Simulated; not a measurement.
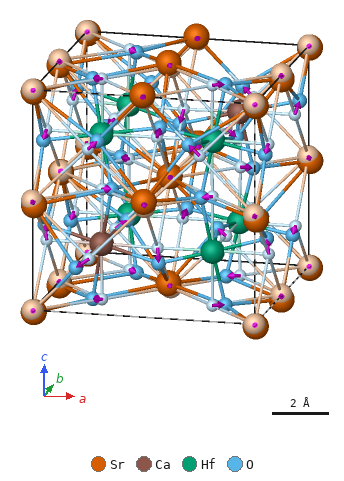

A relaxation of a defect cell of composition Sr₈Ca₂Hf₆O₂₄. The starting structure is drawn faded, the final one solid; purple arrows show the displacements, at their true length.

Style: ball-and-stick. Shown: the cell of the calculation, slightly off an axis.

All numbers below come from DFT, PBEsol, PAW, plane waves. Settings: plane-wave cutoff 420 eV; k-point mesh 1 × 1 × 1; mesh shifted by (0.25, 0.25, 0.25); collinear spin; atoms relaxed in a fixed cell; force threshold 0.03 eV/Å; at most 80 steps.

Question: Which element moves most?

Answer: Oxygen: up to 0.59 Å, against 0.27 Å for strontium.

Question: What happened in the run?

Answer: After 14 geometry steps the energy has fallen by 4.753 eV per cell of the calculation. The largest force component goes from 3.2 to 0.021 eV/Å. The largest move is that of an O atom, 0.59 Å roughly along [−1 1 3]. Largest moves by element: O 0.59 Å, Sr 0.27 Å, Hf 0.06 Å, Ca 0.03 Å. The cell doesn't change. Among the contacts that change: O–Sr 2.885 → 3.624 Å, O–Sr 2.907 → 3.635 Å, O–Sr 2.879 → 3.585 Å, O–Sr 2.857 → 3.560 Å. Among the angles between lasting bonds that change: Ca–O–Hf 179.7° → 147.9°, Ca–O–Hf 177.9° → 148.4°, Ca–O–Hf 178.3° → 149.5°.

Limits of the set-up: the periodic images lie only 8.2 Å apart, so the values are limited by the cell's size.

Time and hardware: the PBEsol relaxation behind this (40 atoms in its input) took 22 s of wall time on one NVIDIA GB300 GPU, with 8 threads of Arm Neoverse V2. Command: `dft run in.yaml --threads 8 --pin off --max-ram 118750MiB --runs-dir r --events-out ev --progress --plain --backend cuda --devices 0,`. The host was shared, so the time is rough. The program was a development build.
